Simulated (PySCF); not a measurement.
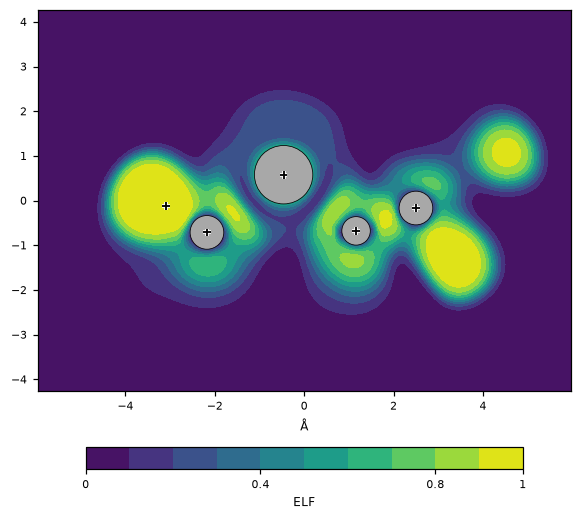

The electron localisation function on a plane through atoms (crosses mark nuclei in the plane; grey discs cover the cores).

Computed with CAM-B3LYP/def2-SVPD, SCF density, gas phase, scalar-relativistic core potentials on the heavy atoms (PySCF 2.14.0).

Candidates:
A. Al₃F₃H₃N₃
B. C₄H₁₂Si₃
C. C₄H₁₃NSn

### Which candidate gave the map?

Candidate C: C₄H₁₃NSn on the plane of atoms C7, Sn1 and N11, which holds Sn, C, H and N. C–N (1.45 Å): the ELF peaks at about 0.95 between the atoms; a covalent bond. Sn–N (2.05 Å): the ELF peaks at about 0.85 in the valence shell of N, 0.7 Å from its nucleus, and drops to about 0.15 between the two atoms.

Run times: 3 timed runs behind this (TDDFT CAM-B3LYP/def2-SVPD) needed 2.9 to 8.2 min of wall time each, on one thread of AMD EPYC or Intel Xeon at 2.5 GHz. Shared hosts.
